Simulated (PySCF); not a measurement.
**Solver options tried on SeF**

Aim: find out which solver settings change the answer for SeF.

Computed with PySCF 2.14.0. Level: method and basis as typed in the scripts.

2 further runs of the same task are left out: 2 that didn't finish.

## (1) Starting geometry

SeF: 2 atoms, charge 0, spin multiplicity 2.

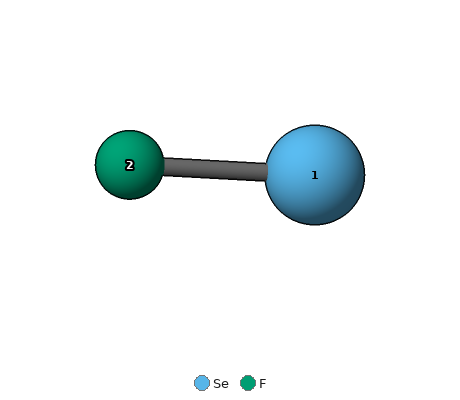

As it starts; selenium blue, fluorine teal; atoms are numbered from 1 in the order of the file.

## (2) The base run

Input file input.py:

```python
from pyscf import gto, scf, mp

mol = gto.M(
    atom='Se 0 0 0; F 0 0 1.989',
    basis='def2-svp',
    charge=0,
    spin=1,
    verbose=4,
)
mf = scf.UHF(mol)
mf.kernel()
mp.MP2(mf).kernel()
mf.dip_moment()
print('orbital energies (hartree):', [e[max(0, n-3):n+3].round(4) for e, n in zip(mf.mo_energy, mol.nelec)])
```

On the command line:

```
> OMP_NUM_THREADS=1 python input.py
```

The log of this run is left out.

In short: E(SCF) = -2498.828682 Eh, E(MP2) − E(SCF) = -0.43721 Eh, ⟨S²⟩ = 0.811, μ = 3.14 D (of the SCF density).

The bond length is a typed value, not an optimised one.

## (3) Level shift 0.5 hartree

Variant 1 changes level shift: none → 0.5 hartree.

input.py: that of step 2 with these lines changed.

```diff
@@ -10,2 +10,3 @@
 mf = scf.UHF(mol)
+mf.level_shift = 0.5
 mf.kernel()
```

On the command line:

```
> OMP_NUM_THREADS=1 python input.py
```

Output, shortened:

```text
PySCF version 2.14.0

[INPUT] verbose = 4
[INPUT] num. atoms = 2
[INPUT] num. electrons = 43
[INPUT] charge = 0
[INPUT] spin (= nelec alpha-beta = 2S) = 1
[INPUT] symmetry False subgroup None
[INPUT] Mole.unit = angstrom
[INPUT] Symbol           X                Y                Z      unit          X                Y                Z       unit  Magmom
[INPUT]  1 Se     0.000000000000   0.000000000000   0.000000000000 AA    0.000000000000   0.000000000000   0.000000000000 Bohr   0.0
[INPUT]  2 F      0.000000000000   0.000000000000   1.989000000000 AA    0.000000000000   0.000000000000   3.758665261760 Bohr   0.0

nuclear repulsion = 81.4118786030769
number of shells = 18
number of NR pGTOs = 98
number of NR cGTOs = 46
basis = def2-svp
ecp = {}

******** <class 'pyscf.scf.uhf.UHF'> ********
method = UHF
initial guess = minao
damping factor = 0
level_shift factor = 0.5
DIIS = <class 'pyscf.scf.diis.CDIIS'>
diis_start_cycle = 1
diis_space = 8
diis_damp = 0
SCF conv_tol = 1e-09
SCF conv_tol_grad = None
SCF max_cycles = 50
direct_scf = True
direct_scf_tol = 1e-13
number electrons alpha = 22  beta = 21
Set gradient conv threshold to 3.16228e-05
init E= -2497.5204418354
[... the frontier-level lines of each cycle are left out ...]

cycle= 1 E= -2498.77444326651  delta_E= -1.25  |g|= 0.332  |ddm|= 1.13
cycle= 2 E= -2498.81926570125  delta_E= -0.0448  |g|= 0.123  |ddm|= 0.279
cycle= 3 E= -2498.82562101877  delta_E= -0.00636  |g|= 0.0396  |ddm|= 0.073
cycle= 4 E= -2498.82718824199  delta_E= -0.00157  |g|= 0.0197  |ddm|= 0.0427
cycle= 5 E= -2498.82779178928  delta_E= -0.000604  |g|= 0.0115  |ddm|= 0.0279
cycle= 6 E= -2498.82809300416  delta_E= -0.000301  |g|= 0.00723  |ddm|= 0.0203
cycle= 7 E= -2498.82822665509  delta_E= -0.000134  |g|= 0.00463  |ddm|= 0.0138
cycle= 8 E= -2498.82828925254  delta_E= -6.26e-05  |g|= 0.0032  |ddm|= 0.00981
cycle= 9 E= -2498.82832139402  delta_E= -3.21e-05  |g|= 0.0026  |ddm|= 0.0068
cycle= 10 E= -2498.82834996363  delta_E= -2.86e-05  |g|= 0.00232  |ddm|= 0.0071
[... 7 lines of further cycles left out ...]
cycle= 18 E= -2498.8286699699  delta_E= -1.66e-05  |g|= 0.00304  |ddm|= 0.0214
cycle= 19 E= -2498.82867825655  delta_E= -8.29e-06  |g|= 0.00158  |ddm|= 0.00884
cycle= 20 E= -2498.8286805716  delta_E= -2.32e-06  |g|= 0.000863  |ddm|= 0.00283
cycle= 21 E= -2498.82868150164  delta_E= -9.3e-07  |g|= 0.000687  |ddm|= 0.00379
cycle= 22 E= -2498.82868191533  delta_E= -4.14e-07  |g|= 0.000574  |ddm|= 0.00365
cycle= 23 E= -2498.82868212491  delta_E= -2.1e-07  |g|= 0.000266  |ddm|= 0.00117
cycle= 24 E= -2498.82868216837  delta_E= -4.35e-08  |g|= 0.000122  |ddm|= 0.000499
cycle= 25 E= -2498.82868217879  delta_E= -1.04e-08  |g|= 4.15e-05  |ddm|= 0.000132
cycle= 26 E= -2498.82868218041  delta_E= -1.62e-09  |g|= 1.1e-05  |ddm|= 8.2e-05
cycle= 27 E= -2498.82868218055  delta_E= -1.38e-10  |g|= 4.83e-06  |ddm|= 1.46e-05
Extra cycle  E= -2498.82868218059  delta_E= -4.23e-11  |g|= 3.74e-06  |ddm|= 9.81e-06
converged SCF energy = -2498.82868218059  <S^2> = 0.81111251  2S+1 = 2.0602063

******** <class 'pyscf.mp.ump2.UMP2'> ********
nocc = (np.int64(22), np.int64(21)), nmo = (46, 46)
E(UMP2) = -2499.26589370918  E_corr = -0.437211528594072
E(SCS-UMP2) = -2499.24086828478  E_corr = -0.412186104192571
E_corr(same-spin) = -0.129770457831134
E_corr(oppo-spin) = -0.307441070762938
Dipole moment(X, Y, Z, Debye):  0.00000,  0.00000, -3.14078
orbital energies (hartree): [array([-0.5376, -0.4638, -0.4039,  0.0217,  0.3609,  0.5904]), array([-0.6095, -0.6039, -0.3827, -0.0241,  0.0324,  0.3841])]
```

It took 1.1 s on 1 thread of Intel Xeon Platinum 8488C, shared host.

Outcome: E(SCF) = -2498.828682 Eh (no change), 27 cycles, E(MP2) − E(SCF) = -0.43721 Eh, ⟨S²⟩ = 0.811, μ = 3.14 D (of the SCF density).

## (4) Initial guess atom

Variant 2 changes initial guess: minao → atom.

input.py: that of step 2 with these lines changed.

```diff
@@ -10,2 +10,3 @@
 mf = scf.UHF(mol)
+mf.init_guess = 'atom'
 mf.kernel()
```

On the command line:

```
> OMP_NUM_THREADS=1 python input.py
```

Output:

```text
PySCF version 2.14.0

[INPUT] verbose = 4
[INPUT] num. atoms = 2
[INPUT] num. electrons = 43
[INPUT] charge = 0
[INPUT] spin (= nelec alpha-beta = 2S) = 1
[INPUT] symmetry False subgroup None
[INPUT] Mole.unit = angstrom
[INPUT] Symbol           X                Y                Z      unit          X                Y                Z       unit  Magmom
[INPUT]  1 Se     0.000000000000   0.000000000000   0.000000000000 AA    0.000000000000   0.000000000000   0.000000000000 Bohr   0.0
[INPUT]  2 F      0.000000000000   0.000000000000   1.989000000000 AA    0.000000000000   0.000000000000   3.758665261760 Bohr   0.0

nuclear repulsion = 81.4118786030769
number of shells = 18
number of NR pGTOs = 98
number of NR cGTOs = 46
basis = def2-svp
ecp = {}

******** <class 'pyscf.scf.uhf.UHF'> ********
method = UHF
initial guess = atom
damping factor = 0
level_shift factor = 0
DIIS = <class 'pyscf.scf.diis.CDIIS'>
diis_start_cycle = 1
diis_space = 8
diis_damp = 0
SCF conv_tol = 1e-09
SCF conv_tol_grad = None
SCF max_cycles = 50
direct_scf = True
direct_scf_tol = 1e-13
number electrons alpha = 22  beta = 21
Set gradient conv threshold to 3.16228e-05
Spherically averaged atomic HF for {'F', 'Se'}

******** <class 'pyscf.scf.atom_hf.AtomSphAverageRHF'> ********
method = AtomSphAverageRHF
initial guess = minao
damping factor = 0
level_shift factor = 0
DIIS = <class 'pyscf.scf.diis.CDIIS'>
diis_start_cycle = 1
diis_space = 8
diis_damp = 0
SCF conv_tol = 1e-09
SCF conv_tol_grad = None
SCF max_cycles = 50
direct_scf = True
direct_scf_tol = 1e-13
atom = Se
Set gradient conv threshold to 3.16228e-05
Initial guess from minao.
init E= -2398.321014493
cycle= 1 E= -2399.25028274811  delta_E= -0.929  |g|=    0  |ddm|= 0.258
cycle= 2 E= -2399.2503309809  delta_E= -4.82e-05  |g|=    0  |ddm|= 0.0158
cycle= 3 E= -2399.25033387013  delta_E= -2.89e-06  |g|=    0  |ddm|= 0.00655
cycle= 4 E= -2399.2503341909  delta_E= -3.21e-07  |g|=    0  |ddm|= 0.000962
cycle= 5 E= -2399.25033419394  delta_E= -3.04e-09  |g|=    0  |ddm|= 0.000339
cycle= 6 E= -2399.25033419398  delta_E= -3.5e-11  |g|=    0  |ddm|= 3.66e-05
Extra cycle  E= -2399.25033419397  delta_E= 2.73e-12  |g|=    0  |ddm|= 6.04e-07
Atomic HF for atom  Se  converged. SCF energy = -2399.25033419397

******** <class 'pyscf.scf.atom_hf.AtomSphAverageRHF'> ********
method = AtomSphAverageRHF
initial guess = minao
damping factor = 0
level_shift factor = 0
DIIS = <class 'pyscf.scf.diis.CDIIS'>
diis_start_cycle = 1
diis_space = 8
diis_damp = 0
SCF conv_tol = 1e-09
SCF conv_tol_grad = None
SCF max_cycles = 50
direct_scf = True
direct_scf_tol = 1e-13
atom = F
Set gradient conv threshold to 3.16228e-05
Initial guess from minao.
init E= -98.9113963755293
cycle= 1 E= -98.9346675575403  delta_E= -0.0233  |g|=    0  |ddm|= 0.0412
cycle= 2 E= -98.934690174318  delta_E= -2.26e-05  |g|=    0  |ddm|= 0.0116
cycle= 3 E= -98.9346927658267  delta_E= -2.59e-06  |g|=    0  |ddm|= 0.00242
cycle= 4 E= -98.9346929513149  delta_E= -1.85e-07  |g|=    0  |ddm|= 0.000958
cycle= 5 E= -98.9346929513237  delta_E= -8.81e-12  |g|=    0  |ddm|= 5.23e-06
Extra cycle  E= -98.9346929513238  delta_E= -5.68e-14  |g|=    0  |ddm|= 3.55e-09
Atomic HF for atom  F  converged. SCF energy = -98.9346929513238

init E= -2498.4593774756
[... the frontier-level lines of each cycle are left out ...]

cycle= 1 E= -2498.76927017344  delta_E= -0.31  |g|= 0.35  |ddm|=  1.1
cycle= 2 E= -2498.79759173546  delta_E= -0.0283  |g|= 0.298  |ddm|= 0.471
cycle= 3 E= -2498.82718259825  delta_E= -0.0296  |g|= 0.0271  |ddm|= 0.18
cycle= 4 E= -2498.82805492279  delta_E= -0.000872  |g|= 0.00999  |ddm|= 0.0427
cycle= 5 E= -2498.82824107728  delta_E= -0.000186  |g|= 0.005  |ddm|= 0.0201
cycle= 6 E= -2498.82829589145  delta_E= -5.48e-05  |g|= 0.00346  |ddm|= 0.0101
cycle= 7 E= -2498.82833205878  delta_E= -3.62e-05  |g|= 0.00262  |ddm|= 0.0089
cycle= 8 E= -2498.8283608851  delta_E= -2.88e-05  |g|= 0.00244  |ddm|= 0.00768
cycle= 9 E= -2498.82841814062  delta_E= -5.73e-05  |g|= 0.00224  |ddm|= 0.0164
cycle= 10 E= -2498.82858448439  delta_E= -0.000166  |g|= 0.00203  |ddm|= 0.0604
cycle= 11 E= -2498.82858991349  delta_E= -5.43e-06  |g|= 0.00179  |ddm|= 0.00374
cycle= 12 E= -2498.82867764658  delta_E= -8.77e-05  |g|= 0.00267  |ddm|= 0.0754
cycle= 13 E= -2498.82867913179  delta_E= -1.49e-06  |g|= 0.000531  |ddm|= 0.00853
cycle= 14 E= -2498.82868208655  delta_E= -2.95e-06  |g|= 0.000298  |ddm|= 0.0155
cycle= 15 E= -2498.82868217585  delta_E= -8.93e-08  |g|= 6.79e-05  |ddm|= 0.00133
cycle= 16 E= -2498.82868218053  delta_E= -4.68e-09  |g|= 1.02e-05  |ddm|= 0.000359
cycle= 17 E= -2498.82868218058  delta_E= -4.73e-11  |g|= 8.57e-06  |ddm|= 4.26e-05
Extra cycle  E= -2498.82868218061  delta_E= -3.41e-11  |g|= 5.49e-06  |ddm|= 1.01e-05
converged SCF energy = -2498.82868218061  <S^2> = 0.81110243  2S+1 = 2.0601965

******** <class 'pyscf.mp.ump2.UMP2'> ********
nocc = (np.int64(22), np.int64(21)), nmo = (46, 46)
E(UMP2) = -2499.26589410642  E_corr = -0.437211925803226
E(SCS-UMP2) = -2499.24086874097  E_corr = -0.41218656035956
E_corr(same-spin) = -0.129770481466513
E_corr(oppo-spin) = -0.307441444336713
Dipole moment(X, Y, Z, Debye): -0.00000,  0.00000, -3.14084
orbital energies (hartree): [array([-0.5376, -0.4638, -0.4039,  0.0217,  0.3609,  0.5904]), array([-0.6095, -0.6039, -0.3827, -0.0241,  0.0324,  0.3841])]
```

Run time: 0.99 s. Hardware: 1 thread of Intel Xeon Platinum 8488C, shared host.

Result: E(SCF) = -2498.828682 Eh (no change), 17 cycles, E(MP2) − E(SCF) = -0.43721 Eh, ⟨S²⟩ = 0.811, μ = 3.14 D (of the SCF density).

## (5) Second-order solver on

Variant 3 changes second-order solver: off → on.

input.py: that of step 2 with these lines changed.

```diff
@@ -10,2 +10,3 @@
 mf = scf.UHF(mol)
+mf = mf.newton()
 mf.kernel()
```

On the command line:

```
> OMP_NUM_THREADS=1 python input.py
```

Output:

```text
PySCF version 2.14.0

[INPUT] verbose = 4
[INPUT] num. atoms = 2
[INPUT] num. electrons = 43
[INPUT] charge = 0
[INPUT] spin (= nelec alpha-beta = 2S) = 1
[INPUT] symmetry False subgroup None
[INPUT] Mole.unit = angstrom
[INPUT] Symbol           X                Y                Z      unit          X                Y                Z       unit  Magmom
[INPUT]  1 Se     0.000000000000   0.000000000000   0.000000000000 AA    0.000000000000   0.000000000000   0.000000000000 Bohr   0.0
[INPUT]  2 F      0.000000000000   0.000000000000   1.989000000000 AA    0.000000000000   0.000000000000   3.758665261760 Bohr   0.0

nuclear repulsion = 81.4118786030769
number of shells = 18
number of NR pGTOs = 98
number of NR cGTOs = 46
basis = def2-svp
ecp = {}

******** <class 'pyscf.soscf.newton_ah.SecondOrderUHF'> ********
method = SecondOrderUHF
initial guess = minao
damping factor = 0
level_shift factor = 0
DIIS = <class 'pyscf.scf.diis.CDIIS'>
diis_start_cycle = 1
diis_space = 8
diis_damp = 0
SCF conv_tol = 1e-09
SCF conv_tol_grad = None
SCF max_cycles = 50
direct_scf = True
direct_scf_tol = 1e-13
number electrons alpha = 22  beta = 21
******** <class 'pyscf.scf.uhf.UHF'> Newton solver flags ********
SCF tol = 1e-09
conv_tol_grad = None
max. SCF cycles = 50
direct_scf = True
direct_scf_tol = 1e-13
max_cycle_inner = 12
max_stepsize = 0.05
ah_start_tol = 1e+09
ah_level_shift = 0
ah_conv_tol = 1e-12
ah_lindep = 1e-14
ah_start_cycle = 1
ah_max_cycle = 40
ah_grad_trust_region = 2.5
kf_interval = 4
kf_trust_region = 5
canonicalization = True
Set conv_tol_grad to 3.16228e-05
[... the frontier-level lines of each cycle are left out ...]

Initial guess E= -2498.76484251401  |g|= 0.365286
macro= 0  E= -2498.82794987649  delta_E= -0.0631074  |g|= 0.0211849  4 KF 25 JK
macro= 1  E= -2498.82868210671  delta_E= -0.00073223  |g|= 0.000330481  4 KF 13 JK
macro= 2  E= -2498.82868218058  delta_E= -7.38646e-08  |g|= 9.8061e-05  1 KF 7 JK
macro= 3  E= -2498.82868218058  delta_E= -1.36424e-12  |g|= 1.20048e-05  1 KF 2 JK
Canonicalize SCF orbitals
macro X = 4  E=-2498.82868218058  |g|= 1.20048e-05  total 11 KF 52 JK
converged SCF energy = -2498.82868218058  <S^2> = 0.8110946  2S+1 = 2.0601889

******** <class 'pyscf.mp.ump2.UMP2'> ********
nocc = (np.int64(22), np.int64(21)), nmo = (46, 46)
E(UMP2) = -2499.26589447535  E_corr = -0.437212294771099
E(SCS-UMP2) = -2499.2408692175  E_corr = -0.412187036925821
E_corr(same-spin) = -0.129770442460958
E_corr(oppo-spin) = -0.30744185231014
Dipole moment(X, Y, Z, Debye):  0.00000, -0.00000, -3.14081
orbital energies (hartree): [array([-0.5376, -0.4638, -0.4039,  0.0217,  0.3609,  0.5904]), array([-0.6095, -0.6039, -0.3827, -0.0241,  0.0324,  0.3841])]
```

Run time: 1 s. Hardware: 1 thread of Intel Xeon Platinum 8488C, shared host.

This run: E(SCF) = -2498.828682 Eh (no change), 4 macro-iterations, E(MP2) − E(SCF) = -0.43721 Eh, ⟨S²⟩ = 0.811, μ = 3.14 D (of the SCF density).

## (6) Damping 0.5

Variant 4 changes damping: none → 0.5.

input.py: that of step 2 with these lines changed.

```diff
@@ -10,2 +10,4 @@
 mf = scf.UHF(mol)
+mf.damp = 0.5
+mf.diis_start_cycle = 8
 mf.kernel()
```

On the command line:

```
> OMP_NUM_THREADS=1 python input.py
```

Output:

```text
PySCF version 2.14.0

[INPUT] verbose = 4
[INPUT] num. atoms = 2
[INPUT] num. electrons = 43
[INPUT] charge = 0
[INPUT] spin (= nelec alpha-beta = 2S) = 1
[INPUT] symmetry False subgroup None
[INPUT] Mole.unit = angstrom
[INPUT] Symbol           X                Y                Z      unit          X                Y                Z       unit  Magmom
[INPUT]  1 Se     0.000000000000   0.000000000000   0.000000000000 AA    0.000000000000   0.000000000000   0.000000000000 Bohr   0.0
[INPUT]  2 F      0.000000000000   0.000000000000   1.989000000000 AA    0.000000000000   0.000000000000   3.758665261760 Bohr   0.0

nuclear repulsion = 81.4118786030769
number of shells = 18
number of NR pGTOs = 98
number of NR cGTOs = 46
basis = def2-svp
ecp = {}

******** <class 'pyscf.scf.uhf.UHF'> ********
method = UHF
initial guess = minao
damping factor = 0.5
level_shift factor = 0
DIIS = <class 'pyscf.scf.diis.CDIIS'>
diis_start_cycle = 8
diis_space = 8
diis_damp = 0
SCF conv_tol = 1e-09
SCF conv_tol_grad = None
SCF max_cycles = 50
direct_scf = True
direct_scf_tol = 1e-13
number electrons alpha = 22  beta = 21
Set gradient conv threshold to 3.16228e-05
init E= -2497.5204418354
[... the frontier-level lines of each cycle are left out ...]

cycle= 1 E= -2498.76484251401  delta_E= -1.24  |g|= 0.365  |ddm|= 1.14
cycle= 2 E= -2498.82011016516  delta_E= -0.0553  |g|= 0.0949  |ddm|= 0.251
cycle= 3 E= -2498.82482454784  delta_E= -0.00471  |g|= 0.0565  |ddm|= 0.0626
cycle= 4 E= -2498.82660307816  delta_E= -0.00178  |g|= 0.036  |ddm|= 0.0351
cycle= 5 E= -2498.82739703023  delta_E= -0.000794  |g|= 0.0242  |ddm|= 0.0229
cycle= 6 E= -2498.82778769747  delta_E= -0.000391  |g|= 0.0169  |ddm|= 0.016
cycle= 7 E= -2498.82799501301  delta_E= -0.000207  |g|= 0.0122  |ddm|= 0.0116
cycle= 8 E= -2498.82819781182  delta_E= -0.000203  |g|= 0.00639  |ddm|= 0.0173
cycle= 9 E= -2498.82826696471  delta_E= -6.92e-05  |g|= 0.00421  |ddm|= 0.00965
cycle= 10 E= -2498.82832669222  delta_E= -5.97e-05  |g|= 0.00272  |ddm|= 0.013
cycle= 11 E= -2498.82836398464  delta_E= -3.73e-05  |g|= 0.00244  |ddm|= 0.00985
cycle= 12 E= -2498.82838649356  delta_E= -2.25e-05  |g|= 0.00237  |ddm|= 0.0063
cycle= 13 E= -2498.82847939833  delta_E= -9.29e-05  |g|= 0.00203  |ddm|= 0.0286
cycle= 14 E= -2498.82862335485  delta_E= -0.000144  |g|= 0.00193  |ddm|= 0.0612
cycle= 15 E= -2498.82865531062  delta_E= -3.2e-05  |g|= 0.00117  |ddm|= 0.0215
cycle= 16 E= -2498.82868073494  delta_E= -2.54e-05  |g|= 0.00149  |ddm|= 0.0459
cycle= 17 E= -2498.82868179138  delta_E= -1.06e-06  |g|= 0.000193  |ddm|= 0.00835
cycle= 18 E= -2498.82868217599  delta_E= -3.85e-07  |g|= 8.38e-05  |ddm|= 0.00511
cycle= 19 E= -2498.82868217932  delta_E= -3.33e-09  |g|= 2.7e-05  |ddm|= 9.11e-05
cycle= 20 E= -2498.82868218027  delta_E= -9.51e-10  |g|= 1.53e-05  |ddm|= 0.000359
Extra cycle  E= -2498.82868218036  delta_E= -8.69e-11  |g|= 1.05e-05  |ddm|= 1.86e-05
converged SCF energy = -2498.82868218036  <S^2> = 0.81102359  2S+1 = 2.06012

******** <class 'pyscf.mp.ump2.UMP2'> ********
nocc = (np.int64(22), np.int64(21)), nmo = (46, 46)
E(UMP2) = -2499.26590032675  E_corr = -0.437218146389722
E(SCS-UMP2) = -2499.24087537586  E_corr = -0.412193195498726
E_corr(same-spin) = -0.12977143865647
E_corr(oppo-spin) = -0.307446707733252
Dipole moment(X, Y, Z, Debye):  0.00000, -0.00000, -3.14105
orbital energies (hartree): [array([-0.5377, -0.4638, -0.4039,  0.0217,  0.3609,  0.5904]), array([-0.6094, -0.6038, -0.3827, -0.0241,  0.0324,  0.3841])]
```

It took 0.91 s on 1 thread of Intel Xeon Platinum 8488C, shared host.

Result: E(SCF) = -2498.828682 Eh (no change), 20 cycles, E(MP2) − E(SCF) = -0.43722 Eh, ⟨S²⟩ = 0.811, μ = 3.14 D (of the SCF density).

The script also starts DIIS later, which adds to the count of cycles.

## (7) All runs together

```
                    run  E(SCF) (hartree)  from base (eV)   cycles  gap, α spin (eV)  SCF dipole (D)               after the SCF
                   base      -2498.828682               0       17             11.58            3.14  MP2 correlation -11.897 eV
level shift 0.5 hartree      -2498.828682          0.0000       27             11.58            3.14  MP2 correlation -11.897 eV
     initial guess atom      -2498.828682          0.0000       17             11.58            3.14  MP2 correlation -11.897 eV
 second-order solver on      -2498.828682          0.0000  4 macro             11.58            3.14  MP2 correlation -11.897 eV
            damping 0.5      -2498.828682          0.0000       20             11.58            3.14  MP2 correlation -11.897 eV
```

Wall time on 1 thread of Intel Xeon Platinum 8488C, shared host, start-up included: base 0.99 s; level shift 0.5 hartree 1.1 s; initial guess atom 0.99 s; second-order solver on 1 s; damping 0.5 0.91 s.

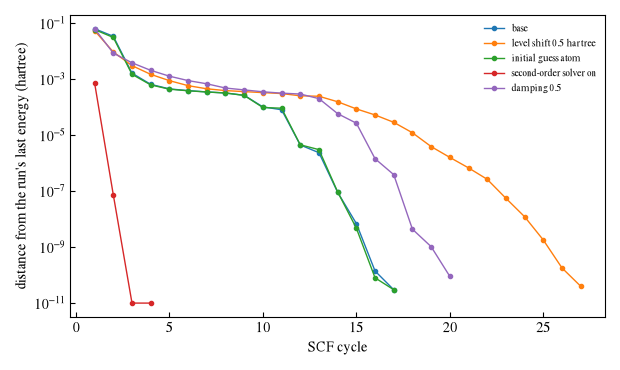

How each run approaches its own final energy.

In words: With level shift 0.5 hartree or initial guess atom or second-order solver on or damping 0.5 the SCF ends at the base energy. The base needs 17 cycles and the run with level shift 0.5 hartree needs 27.
